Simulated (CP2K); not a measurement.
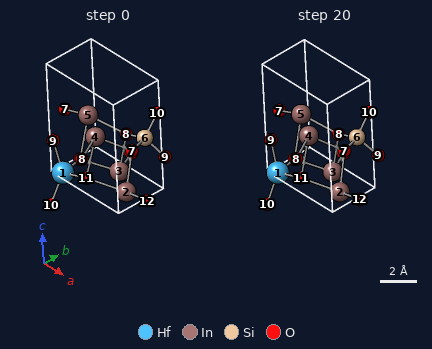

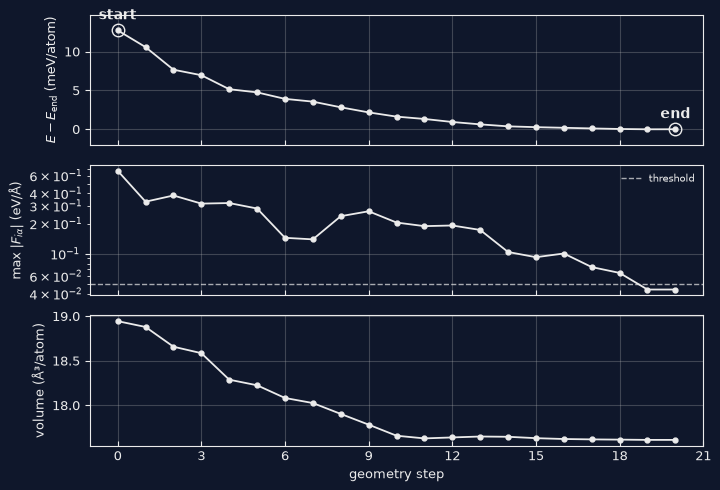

First and last geometry of a relaxation of crystalline HfIn4SiO6 (a generated structure, set up in Cm), with the history of the run. The picture is a ball-and-stick view of the cell of the calculation, seen slightly off an axis.

The run lets cell and atoms move.

Computed with Kohn-Sham DFT of a periodic cell, PBEsol, GTH-PBE with UZH-DZVP basis (CP2K 2026.2).

Input
```
&GLOBAL
  PROJECT hfin4sio6_vcrelax
  RUN_TYPE CELL_OPT
  PRINT_LEVEL LOW
&END GLOBAL
&FORCE_EVAL
  METHOD QS
  STRESS_TENSOR ANALYTICAL
  &DFT
    BASIS_SET_FILE_NAME BASIS_MOLOPT_UZH
    POTENTIAL_FILE_NAME POTENTIAL_UZH
    &MGRID
      CUTOFF 600
      REL_CUTOFF 60
      NGRIDS 4
    &END MGRID
    &QS
      METHOD GPW
      EPS_DEFAULT 1.0E-9
      EXTRAPOLATION USE_PREV_P
    &END QS
    &KPOINTS
      SCHEME MONKHORST-PACK 4 4 4
      GAMMA_CENTERED T
    &END KPOINTS
    &SCF
      SCF_GUESS ATOMIC
      EPS_SCF 1.0E-6
      MAX_SCF 100
      ADDED_MOS 33
      CHOLESKY OFF
      EPS_EIGVAL 1.0E-7
      &DIAGONALIZATION ON
        ALGORITHM STANDARD
      &END DIAGONALIZATION
      &MIXING ON
        METHOD BROYDEN_MIXING
        ALPHA 0.4
        BETA 1.5
        NBUFFER 8
      &END MIXING
      &SMEAR ON
        METHOD FERMI_DIRAC
        ELECTRONIC_TEMPERATURE [K] 580.226
      &END SMEAR
    &END SCF
    &XC
      &XC_FUNCTIONAL
        &GGA_X_PBE_SOL
        &END GGA_X_PBE_SOL
        &GGA_C_PBE_SOL
        &END GGA_C_PBE_SOL
      &END XC_FUNCTIONAL
    &END XC
    &PRINT
      &KPOINTS ON
      &END KPOINTS
      &MULLIKEN ON
        &EACH
          CELL_OPT 0
        &END EACH
        ADD_LAST NUMERIC
      &END MULLIKEN
      &MO ON
        ENERGIES T
        OCCUPATION_NUMBERS T
        &EACH
          QS_SCF 0
          CELL_OPT 0
        &END EACH
        ADD_LAST NUMERIC
      &END MO
    &END PRINT
  &END DFT
  &SUBSYS
    &CELL
      A 6.4455806663 0.0000000000 0.0000000000
      B -3.2077045204 5.5907192592 0.0000000000
      C -0.7712804980 -1.3317410983 6.3087170639
      PERIODIC XYZ
    &END CELL
    &COORD
      SCALED
      Hf  0.1017800000 0.1017800000 0.0091200000
      In  0.7922200000 0.4820400000 0.0081800000
      In  0.4820400000 0.7922200000 0.0081800000
      In  0.5447200000 0.2198300000 0.4839800000
      In  0.2198300000 0.5447200000 0.4839800000
      Si  0.8543300000 0.8543300000 0.4452300000
      O   0.8350000000 0.5882200000 0.3810400000
      O   0.5882200000 0.8350000000 0.3810400000
      O   0.0289900000 0.0289900000 0.2950000000
      O   0.9792000000 0.9792000000 0.6955500000
      O   0.4285200000 0.1451400000 0.0743500000
      O   0.1451400000 0.4285200000 0.0743500000
    &END COORD
    &KIND Hf
      BASIS_SET DZVP-MOLOPT-PBE-GTH-q12
      POTENTIAL GTH-PBE-q12
    &END KIND
    &KIND In
      BASIS_SET DZVP-MOLOPT-PBE-GTH-q13
      POTENTIAL GTH-PBE-q13
    &END KIND
    &KIND Si
      BASIS_SET DZVP-MOLOPT-PBE-GTH-q4
      POTENTIAL GTH-PBE-q4
    &END KIND
    &KIND O
      BASIS_SET DZVP-MOLOPT-PBE-GTH-q6
      POTENTIAL GTH-PBE-q6
    &END KIND
    &PRINT
      &ATOMIC_COORDINATES ON
      &END ATOMIC_COORDINATES
      &CELL ON
      &END CELL
    &END PRINT
  &END SUBSYS
  &PRINT
    &FORCES ON
    &END FORCES
    &STRESS_TENSOR ON
    &END STRESS_TENSOR
  &END PRINT
&END FORCE_EVAL
&MOTION
  &CELL_OPT
    OPTIMIZER BFGS
    MAX_ITER 40
    MAX_FORCE [eV*angstrom^-1] 0.05
    RMS_FORCE [eV*angstrom^-1] 0.05
    MAX_DR 1.0E-2
    RMS_DR 1.0E-2
    EXTERNAL_PRESSURE [bar] 0.0
    PRESSURE_TOLERANCE [bar] 300
    KEEP_SPACE_GROUP T
  &END CELL_OPT
  &PRINT
    &TRAJECTORY ON
    &END TRAJECTORY
    &CELL ON
    &END CELL
    &FORCES ON
    &END FORCES
    &STRESS ON
    &END STRESS
    &RESTART OFF
    &END RESTART
    &RESTART_HISTORY OFF
    &END RESTART_HISTORY
  &END PRINT
&END MOTION
```

Run as
```bash
OMP_NUM_THREADS=1 mpirun -n 6 cp2k.psmp -i hfin4sio6_vcrelax.inp -o hfin4sio6_vcrelax.out
```

### Did the run converge, and what did it change?

It converged. Over 20 geometry steps the energy falls by 12.7 meV per atom. Largest force component: 0.67 eV/Å at the start, 0.044 eV/Å at the end. The atom that moves furthest relative to the cell is O9 (0.12 Å along [2 2 1]). Largest moves by element: O 0.12 Å, In 0.08 Å, Hf 0.04 Å, Si 0.01 Å. The drawn cell changes as follows: a = b 6.446 → 6.250 Å (−3.0 %), c 6.494 → 6.467 Å (−0.4 %), γ 119.8° → 120.5°; the volume changes by −7.0 %. Some distances before and after: In4–O8 2.650 → 2.522 Å, In2–O12 2.462 → 2.353 Å, In2–O11 2.406 → 2.352 Å, In4–O11 2.595 → 2.634 Å. Among the angles between lasting bonds that change: Hf1–O9–Si6 151.7° → 144.1°, O9–Hf1–O10 144.3° → 151.0°, In3–O8–In5 106.0° → 109.5°. Within 0.06 Å the space group is Cm at the start and Cm at the end; at a tighter tolerance small leftover displacements or strains of the cell lower it.

```csv
step,"E − E(0), meV/atom","largest force component, eV/Å","pressure, GPa","volume, Å³/atom"
0,0.00,0.6710,-2.93,18.945
1,-2.16,0.3304,-2.58,18.880
2,-5.07,0.3810,-1.40,18.658
3,-5.78,0.3162,-1.11,18.586
4,-7.58,0.3203,-0.08,18.288
5,-7.99,0.2825,0.05,18.225
6,-8.83,0.1443,0.19,18.083
7,-9.19,0.1393,0.15,18.026
8,-9.92,0.2369,0.03,17.904
9,-10.57,0.2652,-0.09,17.784
10,-11.12,0.2048,-0.14,17.659
11,-11.42,0.1886,-0.14,17.629
12,-11.81,0.1915,-0.11,17.640
13,-12.12,0.1728,-0.05,17.650
14,-12.37,0.1042,0.02,17.648
15,-12.48,0.0925,0.05,17.632
16,-12.56,0.1007,0.04,17.623
17,-12.64,0.0737,0.03,17.618
18,-12.71,0.0645,0.01,17.616
19,-12.75,0.0441,0.01,17.613
20,-12.74,0.0441,,17.613
```

Timing: the PBEsol cell relaxation behind this (12 atoms in its input) took 9.3 min on 6 MPI ranks of Arm Neoverse V2. The host was shared with other jobs.
